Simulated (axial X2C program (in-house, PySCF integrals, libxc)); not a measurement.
Run report: FrO⁺, relativistic diatomic calculation

- system: FrO⁺. The reference is closed-shell FrO⁺; the roots are vertical excitation energies. The distance is the PBE0 minimum at charge 1.
- method: EOM-EE-CCSD, two-component X2C with atomic mean-field Coulomb and Gaunt terms, Fr dyall-acv3z, O dyall-av3z (cores contracted) (axial X2C program (in-house, PySCF integrals, libxc))

### The input
```
{"zs": [87, 8], "q": 1, "bas": ["dyall-acv3z", "dyall-av3z"], "r0": 2.75, "eom": "ee", "thr": -2.0, "nmax": 88}
```

The line is the task of a batch: nuclear charges, charge, bases, a first guess of the distance and further settings. This report covers the levels named above. The log is that of the reference distance 3.469 Å.

Launched within a batch (the task file carries these settings):
```bash
python <driver script> task.json out
```

### The program's output
```
two-component X2C + atomic mean field  HF
basis functions 244  fitting functions 1250  grid points 5087
iter        total energy     max residual
   1     -24348.634776253     1.23e+00
   2     -24348.663996676     1.11e-02
   3     -24348.664289616     1.02e-02
   4     -24348.664305406     1.31e-03
   5     -24348.664308195     4.11e-04
   6     -24348.664308361     9.05e-05
   7     -24348.664308540     2.04e-04
   8     -24348.664308831     3.42e-04
   9     -24348.664308959     2.10e-04
  10     -24348.664308997     4.03e-05
  11     -24348.664308999     1.69e-06
converged
one-electron -33340.68965075  Coulomb 9351.19808665  exact exchange -440.36632184  xc functional 0.00000000  nuclear repulsion 106.17104030  atomic mean-field constant -24.97746336
correlated 14  virtual 314  natural virtual 88  E(MP2) -0.306184344  MP2 remainder -0.058270166
iter   CCSD correlation   residual
   1     -0.277855583   1.38e-01
   2     -0.293854650   9.57e-02
   3     -0.303328636   7.15e-02
   4     -0.310975649   4.56e-02
   5     -0.313323615   1.87e-02
   6     -0.313923728   6.94e-03
   7     -0.314073637   3.73e-03
   8     -0.314021743   2.54e-03
   9     -0.314009111   2.03e-03
  10     -0.314021752   1.78e-03
  11     -0.314064088   1.41e-03
  12     -0.314093857   9.40e-04
  13     -0.314098839   7.95e-04
  14     -0.314093903   7.30e-04
  15     -0.314074608   6.36e-04
  16     -0.314052799   4.80e-04
  17     -0.314048653   3.03e-04
  18     -0.314054941   1.97e-04
  19     -0.314063394   1.48e-04
  20     -0.314072951   1.16e-04
  21     -0.314080084   8.55e-05
  22     -0.314083383   5.88e-05
  23     -0.314084056   4.31e-05
  24     -0.314083981   3.40e-05
  25     -0.314083804   2.81e-05
  26     -0.314083733   2.43e-05
  27     -0.314083821   2.14e-05
  28     -0.314083931   1.91e-05
  29     -0.314084091   1.74e-05
  30     -0.314084193   1.56e-05
  31     -0.314084203   1.37e-05
(T) -0.013079138334754697  T1 0.0103  D1 0.0235  max T2 0.153
EOM-EE-CCSD roots
2*Omega      energy/Eh   energy/eV  one-particle weight
    0      -0.00552101     -0.1502      0.980
    0       0.02158365      0.5873      0.778
    0       0.12041286      3.2766      0.202
    0       0.20169845      5.4885      0.004
    0       0.39393648     10.7196      0.869
    2      -0.00883703     -0.2405      0.979
    2       0.02290197      0.6232      0.780
    2       0.11862689      3.2280      0.209
    2       0.39448752     10.7346      0.864
    4       0.02590614      0.7049      0.787
    4       0.11263701      3.0650      0.217
    4       0.40218913     10.9441      0.874
    6       0.47563043     12.9426      0.951  not converged
```

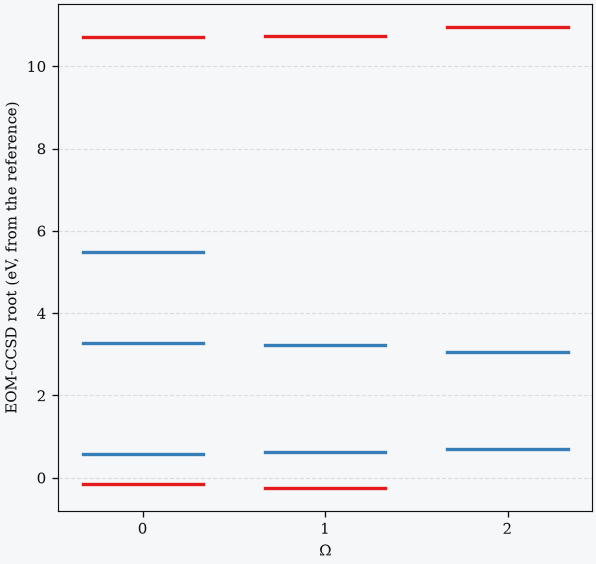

Fig. 1: EOM-CCSD roots by Ω at 3.47 Å; roots whose one-particle weight is under 0.8 have the second colour. The lowest has Ω = 1 and lies at −0.240 eV, with one-particle weight 0.98. 7 of the 12 roots are less well described at this level.

### Key numbers

```
                                                                                                          quantity                                                                 value
                                                                                                           outcome                                                             converged
                                                                                   HF energy of the reference FrO⁺                                                  −24348.66431 hartree
                                                                                  MP2 energy of the reference FrO⁺                                                  −24348.97049 hartree
CCSD energy of the reference FrO⁺ (with the MP2 share of the virtual spinors left out of the coupled-cluster step)                                                  −24349.03666 hartree
                                                                              CCSD(T) energy of the reference FrO⁺                                                  −24349.04974 hartree
                                          T1 diagnostic (spinor form; for a closed shell √2 times the usual value)                                                                 0.010
                                                                                                          hardware  1 thread of Arm Neoverse V2, 24 GiB of memory available, shared host
                                                                                                         wall time                                                                  57 s
                                                                                                       peak memory                                                              0.88 GiB
```

### Remarks

To bear in mind: some roots did not converge.
